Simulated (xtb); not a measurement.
## Run report: GeBrF$_{2}$, geometry relaxation (part 1 of 2)

System: GeBrF$_{2}$, multiplicity 2.
Method: GFN2-xTB (xtb 6.7.1 later snapshot).

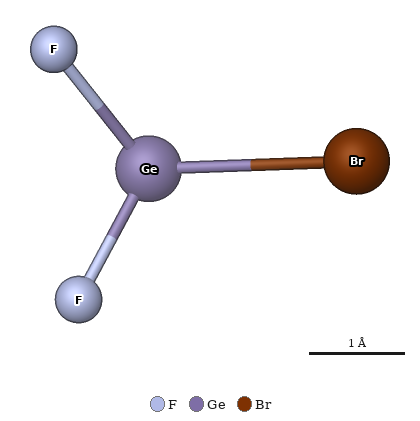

**Figure 1.** The starting structure (ball-and-stick view, seen on its broad side). Sticks mark near contacts. Bond lengths as drawn: Br–Ge 2.35 Å and F–Ge 1.63 to 1.78 Å.

### The input (struc.xyz)
```
4
start
F      1.15558     0.77265     1.02869
Ge    -0.19958    -0.22050     0.44337
F      0.56015    -1.55310    -0.12068
Br    -1.30474     0.87854    -1.31317
```

### File .CHRG
```
0
```

### File .UHF
```
1
```

Machine: 1 thread of Arm Neoverse N1, 24 GiB of memory available, shared host.

Command:
```bash
xtb struc.xyz --opt sloppy > xtb.out
```

### What the program printed
```
* xtb version 6.7.1
   ID    Z sym.   atoms
    1    9 F      1, 3
    2   32 Ge     2
    3   35 Br     4

           -------------------------------------------------
          |                Calculation Setup                |
           -------------------------------------------------

          program call               : xtb struc.xyz --opt sloppy
          coordinate file            : struc.xyz
          omp threads                :                     1

           -------------------------------------------------
          |                 G F N 2 - x T B                 |
           -------------------------------------------------

      * Hamiltonian:
        H0-scaling (s, p, d)           1.850000    2.230000    2.230000
        zeta-weighting                 0.500000
      * Dispersion:
        s8                             2.700000
        a1                             0.520000
        a2                             5.000000
        s9                             5.000000
      * Repulsion:
        kExp                           1.500000    1.000000
        rExp                           1.000000
      * Coulomb:
        alpha                          2.000000
        third order                    shell-resolved
        anisotropic                    true
        a3                             3.000000
        a5                             4.000000
        cn-shift                       1.200000
        cn-exp                         4.000000
        max-rad                        5.000000

          ...................................................
          :                      SETUP                      :
          :.................................................:
          :  # basis functions                  28          :
          :  # atomic orbitals                  26          :
          :  # shells                           10          :
          :  # electrons                        25          :
          :  max. iterations                   250          :
          :  Hamiltonian                  GFN2-xTB          :
          :  restarted?                      false          :
          :  GBSA solvation                  false          :
          :  PC potential                    false          :
          :  electronic temp.          300.0000000     K    :
          :  accuracy                    1.0000000          :
          :  -> integral cutoff          0.2500000E+02      :
          :  -> integral neglect         0.1000000E-07      :
          :  -> SCF convergence          0.1000000E-05 Eh   :
          :  -> wf. convergence          0.1000000E-03 e    :
          :  Broyden damping             0.4000000          :
          :  net charge                          0          :
          :  unpaired electrons                  1          :
          ...................................................

 iter      E             dE          RMSdq      gap      omega  full diag
   1    -14.9170264 -0.149170E+02  0.142E+01    5.49       0.0  T
   2    -14.7770400  0.139986E+00  0.171E+01    5.84       1.0  T
   3    -15.5837625 -0.806722E+00  0.578E+00    6.55       1.0  T
   4    -15.5766177  0.714475E-02  0.422E+00    6.35       1.0  T
   5    -15.6045757 -0.279580E-01  0.144E+00    6.54       1.0  T
   6    -15.6057398 -0.116414E-02  0.106E+00    6.58       1.0  T
   7    -15.6061409 -0.401028E-03  0.608E-01    6.58       1.0  T
   8    -15.6062636 -0.122724E-03  0.382E-01    6.59       1.0  T
   9    -15.6062374  0.261738E-04  0.225E-01    6.58       1.0  T
  10    -15.6063626 -0.125230E-03  0.318E-02    6.59       1.6  T
  11    -15.6063628 -0.211338E-06  0.124E-02    6.59       4.0  T
  12    -15.6063634 -0.510959E-06  0.458E-03    6.59      10.9  T
  13    -15.6063634 -0.133614E-07  0.189E-03    6.59      26.5  T
  14    -15.6063634 -0.458648E-08  0.662E-04    6.59      75.5  T
  15    -15.6063634 -0.710934E-09  0.221E-04    6.59     226.7  T

   *** convergence criteria satisfied after 15 iterations ***

         #    Occupation            Energy/Eh            Energy/eV
      -------------------------------------------------------------
         1        2.0000           -0.8765137             -23.8512
       ...           ...                  ...                  ...
         7        2.0000           -0.5532976             -15.0560
         8        2.0000           -0.5314033             -14.4602
         9        2.0000           -0.5260796             -14.3154
        10        2.0000           -0.5192798             -14.1303
        11        2.0000           -0.4753624             -12.9353
        12        2.0000           -0.4735177             -12.8851
        13        1.0000           -0.4335334             -11.7970 (HOMO)
        14                         -0.1915064              -5.2112 (LUMO)
        15                         -0.1682722              -4.5789
        16                         -0.1232855              -3.3548
        17                         -0.0112450              -0.3060
        18                         -0.0096038              -0.2613
       ...                                ...                  ...
        26                          1.1407687              31.0419
      -------------------------------------------------------------
                  HL-Gap            0.2420270 Eh            6.5859 eV
             Fermi-level           -0.3829909 Eh          -10.4217 eV

 SCC (total)                   0 d,  0 h,  0 min,  0.006 sec
 SCC setup                      ...        0 min,  0.000 sec (  1.379%)
 Dispersion                     ...        0 min,  0.000 sec (  0.376%)
 classical contributions        ...        0 min,  0.000 sec (  0.076%)
 integral evaluation            ...        0 min,  0.001 sec ( 13.247%)
 iterations                     ...        0 min,  0.004 sec ( 63.256%)
 molecular gradient             ...        0 min,  0.001 sec ( 19.974%)
 printout                       ...        0 min,  0.000 sec (  1.441%)

         :::::::::::::::::::::::::::::::::::::::::::::::::::::
         ::                     SUMMARY                     ::
         :::::::::::::::::::::::::::::::::::::::::::::::::::::
         :: total energy             -15.593344856694 Eh    ::
         :: gradient norm              0.078563856334 Eh/a0 ::
         :: HOMO-LUMO gap              6.585889938379 eV    ::
         ::.................................................::
         :: SCC energy               -15.606363152993 Eh    ::
         :: -> isotropic ES           -0.001914829265 Eh    ::
         :: -> anisotropic ES         -0.001828780752 Eh    ::
         :: -> anisotropic XC         -0.013490574428 Eh    ::
         :: -> dispersion             -0.002425977419 Eh    ::
         :: repulsion energy           0.013018296299 Eh    ::
         :: add. restraining           0.000000000000 Eh    ::
         :: total charge               0.000000000104 e     ::
         :::::::::::::::::::::::::::::::::::::::::::::::::::::

      -----------------------------------------------------------
     |                   =====================                   |
     |                        A N C O P T                        |
     |                   =====================                   |
     |               Approximate Normal Coordinate               |
     |                Rational Function Optimizer                |
      -----------------------------------------------------------

          ...................................................
          :                      SETUP                      :
          :.................................................:
          :   optimization level            sloppy          :
          :   max. optcycles                   200          :
          :   ANC micro-cycles                  20          :
          :   degrees of freedom                 6          :
          :.................................................:
          :   RF solver                   davidson          :
          :   write xtbopt.log                true          :
          :   linear?                        false          :
          :   energy convergence         0.1000000E-03 Eh   :
          :   grad. convergence          0.6000000E-02 Eh/α :
          :   maximum RF displ.          1.0000000          :
          :   Hlow (freq-cutoff)         0.1000000E-01      :
          :   Hmax (freq-cutoff)         5.0000000          :
          :   S6 in model hess.         20.0000000          :
          ...................................................

generating ANC from exact Hessian ...
Using Lindh-Hessian (1995)
 Shifting diagonal of input Hessian by    5.7392587929590202E-003
 Lowest  eigenvalues of input Hessian
    0.000000    0.000000    0.000000    0.000000    0.000000    0.000000
    0.010000    0.013021    0.072267    0.101957    0.868511    1.450339
 Highest eigenvalues
    0.010000    0.013021    0.072267    0.101957    0.868511    1.450339

........................................................................
.............................. CYCLE    1 ..............................
........................................................................

 iter      E             dE          RMSdq      gap      omega  full diag
   1    -15.6063634 -0.156064E+02  0.469E-05    6.59       0.0  T
   2    -15.6063634  0.595080E-12  0.466E-05    6.59    1072.0  T
   3    -15.6063634 -0.293809E-11  0.153E-05    6.59    3273.4  T
     SCC iter.                  ...        0 min,  0.001 sec
     gradient                   ...        0 min,  0.001 sec
 * total energy  :   -15.5933449 Eh     change       -0.3436540E-10 Eh
   gradient norm :     0.0785646 Eh/α   predicted     0.0000000E+00 (-100.00%)
   displ. norm   :     0.4363759 α      lambda       -0.1292386E-01
   maximum displ.:     0.3019863 α      in ANC's #2, #3, #1, ...

........................................................................
.............................. CYCLE    2 ..............................
........................................................................

 iter      E             dE          RMSdq      gap      omega  full diag
   1    -15.6062911 -0.156063E+02  0.403E+00    6.28       0.0  T
   2    -15.6066438 -0.352784E-03  0.219E+00    6.36       1.0  T
   3    -15.6058557  0.788119E-03  0.150E+00    6.25       1.0  T
   4    -15.6060112 -0.155452E-03  0.101E+00    6.41       1.0  T
   5    -15.6074819 -0.147072E-02  0.255E-01    6.32       1.0  T
   6    -15.6074840 -0.207685E-05  0.191E-01    6.34       1.0  T
   7    -15.6075201 -0.360961E-04  0.103E-01    6.33       1.0  T
   8    -15.6075202 -0.143458E-06  0.770E-02    6.33       1.0  T
   9    -15.6075250 -0.482352E-05  0.443E-02    6.32       1.1  T
  10    -15.6075267 -0.169297E-05  0.557E-03    6.33       9.0  T
  11    -15.6075267 -0.416767E-08  0.354E-03    6.33      14.1  T
  12    -15.6075267 -0.129278E-08  0.123E-03    6.33      40.8  T
  13    -15.6075267 -0.299424E-09  0.502E-04    6.33      99.6  T
  14    -15.6075267 -0.202396E-09  0.182E-04    6.33     274.7  T
     SCC iter.                  ...        0 min,  0.003 sec
     gradient                   ...        0 min,  0.001 sec
 * total energy  :   -15.6004448 Eh     change       -0.7099952E-02 Eh
   gradient norm :     0.0399973 Eh/α   predicted    -0.7692436E-02 (   8.34%)
   displ. norm   :     0.1162356 α      lambda       -0.1870604E-02
   maximum displ.:     0.0775766 α      in ANC's #2, #1, #6, ...

........................................................................
.............................. CYCLE    3 ..............................
........................................................................

 iter      E             dE          RMSdq      gap      omega  full diag
   1    -15.6073228 -0.156073E+02  0.120E+00    6.33       0.0  T
   2    -15.6073594 -0.366048E-04  0.712E-01    6.37       1.0  T
   3    -15.6074724 -0.112961E-03  0.474E-01    6.32       1.0  T
   4    -15.6075281 -0.557220E-04  0.228E-01    6.37       1.0  T
   5    -15.6076029 -0.747872E-04  0.866E-02    6.34       1.0  T
   6    -15.6076210 -0.180702E-04  0.364E-02    6.35       1.4  T
   7    -15.6076218 -0.828878E-06  0.171E-02    6.35       2.9  T
   8    -15.6076219 -0.508530E-07  0.113E-02    6.35       4.4  T
   9    -15.6076220 -0.124814E-06  0.518E-03    6.35       9.7  T
  10    -15.6076220 -0.271420E-07  0.142E-03    6.35      35.2  T
  11    -15.6076220 -0.713495E-09  0.805E-04    6.35      62.1  T
  12    -15.6076220 -0.111884E-09  0.438E-04    6.35     114.0  T
     SCC iter.                  ...        0 min,  0.002 sec
     gradient                   ...        0 min,  0.001 sec
 * total energy  :   -15.6018574 Eh     change       -0.1412604E-02 Eh
   gradient norm :     0.0252773 Eh/α   predicted    -0.9479387E-03 ( -32.89%)
   displ. norm   :     0.2176137 α      lambda       -0.2796029E-02
   maximum displ.:     0.1466492 α      in ANC's #2, #1, #6, ...

........................................................................
.............................. CYCLE    4 ..............................
........................................................................

 iter      E             dE          RMSdq      gap      omega  full diag
   1    -15.6082436 -0.156082E+02  0.190E+00    6.44       0.0  T
   2    -15.6083565 -0.112889E-03  0.114E+00    6.46       1.0  T
   3    -15.6081410  0.215494E-03  0.556E-01    6.42       1.0  T
   4    -15.6083298 -0.188765E-03  0.158E-01    6.47       1.0  T
   5    -15.6083797 -0.499482E-04  0.974E-02    6.44       1.0  T
   6    -15.6083922 -0.125343E-04  0.388E-02    6.45       1.3  T
   7    -15.6083915  0.747641E-06  0.359E-02    6.45       1.4  T
   8    -15.6083928 -0.134070E-05  0.123E-02    6.45       4.1  T
   9    -15.6083929 -0.979015E-07  0.317E-03    6.45      15.8  T
  10    -15.6083929 -0.320391E-08  0.151E-03    6.45      33.2  T
  11    -15.6083929 -0.100067E-08  0.786E-04    6.45      63.6  T
  12    -15.6083929 -0.233927E-09  0.375E-04    6.45     133.4  T
     SCC iter.                  ...        0 min,  0.002 sec
     gradient                   ...        0 min,  0.001 sec
 * total energy  :   -15.6036934 Eh     change       -0.1836020E-02 Eh
   gradient norm :     0.0086392 Eh/α   predicted    -0.1464220E-02 ( -20.25%)
   displ. norm   :     0.1384796 α      lambda       -0.5725863E-03
   maximum displ.:     0.1228799 α      in ANC's #2, #1, #6, ...

........................................................................
.............................. CYCLE    5 ..............................
........................................................................
```

The xtb run behind this (4 atoms in its input) took 0.06 s of wall time on one thread of Arm Neoverse N1. The machine was shared with other jobs, which can slow a run.
